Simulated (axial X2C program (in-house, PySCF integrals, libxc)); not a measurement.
# Relativistic diatomic calculation for ThP⁻

- system: ThP⁻. The reference is closed-shell ThP⁻; the roots are vertical excitation energies. The distance is the PBE0 minimum at charge −1.
- method: EOM-EE-CCSD, two-component X2C with atomic mean-field Coulomb and Gaunt terms, Th dyall-cv3z, P dyall-av3z (cores contracted) (axial X2C program (in-house, PySCF integrals, libxc))

**Input**
```
{"zs": [90, 15], "q": -1, "bas": ["dyall-cv3z", "dyall-av3z"], "r0": 2.45, "eom": "ee", "thr": -2.0, "nmax": 88}
```

The line is the task of a batch: nuclear charges, charge, bases, a first guess of the distance and further settings. This report covers the levels named above. The log is that of the reference distance 2.381 Å.

Hardware: 1 thread of AMD EPYC (Zen 3), 64 GiB of memory available, shared host.

Launched within a batch (the task file carries these settings):
```bash
python <driver script> task.json out
```

**Log**
```
two-component X2C + atomic mean field  HF
basis functions 289  fitting functions 1273  grid points 5083
iter        total energy     max residual
   1     -26800.542176626     1.49e+02
   2     -26803.710884656     1.39e+02
   3     -26806.508228023     1.21e+02
   4     -26808.847982751     9.59e+01
   5     -26811.746991049     6.06e+01
   6     -26813.156279502     1.26e+01
   7     -26813.493154214     1.22e+01
   8     -26813.607439827     1.52e+01
   9     -26813.656254104     1.24e+01
  10     -26813.693933078     8.90e+00
  11     -26813.722215254     6.70e+00
  12     -26813.740623602     7.08e+00
  13     -26813.759355430     7.61e+00
  14     -26813.778357160     6.92e+00
  15     -26813.802793874     5.58e+00
  16     -26813.825156403     2.42e+00
  17     -26813.836105059     6.96e-01
  18     -26813.841724080     3.64e-01
  19     -26813.844485965     5.19e-01
  20     -26813.846131544     3.78e-01
  21     -26813.847139662     2.92e-01
  22     -26813.847681917     1.72e-01
  23     -26813.847874286     7.67e-02
  24     -26813.847947988     6.51e-02
  25     -26813.847984629     4.16e-02
  26     -26813.848001202     4.61e-02
  27     -26813.848008798     1.78e-02
  28     -26813.848012203     1.22e-02
  29     -26813.848013950     5.80e-03
  30     -26813.848015265     8.44e-03
  31     -26813.848016278     8.57e-03
  32     -26813.848017080     7.77e-03
  33     -26813.848017655     7.69e-03
  34     -26813.848017950     4.72e-03
  35     -26813.848018084     2.65e-03
  36     -26813.848018151     2.31e-03
  37     -26813.848018183     1.07e-03
  38     -26813.848018196     7.73e-04
  39     -26813.848018201     4.69e-04
  40     -26813.848018204     3.90e-04
  41     -26813.848018205     1.83e-04
  42     -26813.848018206     2.27e-04
  43     -26813.848018207     1.67e-04
  44     -26813.848018207     8.62e-05
  45     -26813.848018207     3.99e-05
  46     -26813.848018207     6.39e-05
  47     -26813.848018207     3.20e-05
  48     -26813.848018207     1.94e-05
  49     -26813.848018207     1.94e-05
  50     -26813.848018207     1.16e-05
  51     -26813.848018207     6.62e-06
  52     -26813.848018207     5.70e-06
  53     -26813.848018207     5.00e-06
  54     -26813.848018207     1.95e-06
converged
one-electron -37010.18357711  Coulomb 10406.55272137  exact exchange -481.99362401  xc functional 0.00000000  nuclear repulsion 300.03747784  atomic mean-field constant -28.26101631
correlated 18  virtual 382  natural virtual 84  E(MP2) -0.503099670  MP2 remainder -0.152677717
iter   CCSD correlation   residual
   1     -0.331754807   2.48e-01
   2     -0.345582198   1.29e-01
   3     -0.350155139   5.43e-02
   4     -0.350742353   2.75e-02
   5     -0.351003152   1.48e-02
   6     -0.351111503   7.39e-03
   7     -0.351162335   3.86e-03
   8     -0.351201249   2.13e-03
   9     -0.351213877   1.32e-03
  10     -0.351212110   7.83e-04
  11     -0.351208584   3.56e-04
  12     -0.351207030   1.62e-04
  13     -0.351205531   8.34e-05
  14     -0.351205823   4.44e-05
  15     -0.351205401   2.66e-05
  16     -0.351205381   1.44e-05
(T) -0.022858741525250095  T1 0.0579  D1 0.1415  max T2 0.079
EOM-EE-CCSD roots
2*Omega      energy/Eh   energy/eV  one-particle weight
    0       0.03960705      1.0778      0.964
    0       0.04087716      1.1123      0.963
    0       0.06227833      1.6947      0.903
    0       0.06349911      1.7279      0.901
    0       0.06699227      1.8230      0.960
    2       0.03083037      0.8389      0.951
    2       0.04499115      1.2243      0.958
    2       0.06435777      1.7513      0.932
    2       0.06647353      1.8088      0.906
    4       0.03549766      0.9659      0.949
    4       0.05301381      1.4426      0.963
    4       0.06215459      1.6913      0.903
    6       0.04379245      1.1917      0.953
```

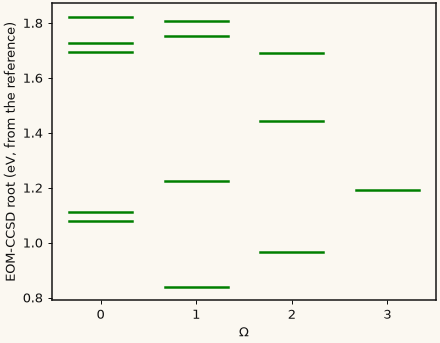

**Figure 1.** EOM-CCSD roots by Ω at 2.38 Å. The lowest has Ω = 1 and lies at 0.839 eV, with one-particle weight 0.95.

**Results in brief**

- outcome: converged
- HF energy of the reference ThP⁻: −26813.84802 hartree
- MP2 energy of the reference ThP⁻: −26814.35112 hartree
- CCSD energy of the reference ThP⁻ (with the MP2 share of the virtual spinors left out of the coupled-cluster step): −26814.35190 hartree
- CCSD(T) energy of the reference ThP⁻: −26814.37476 hartree
- T1 diagnostic (spinor form; for a closed shell √2 times the usual value): 0.058
- wall time: 1.7 min
- peak memory: 1.1 GiB
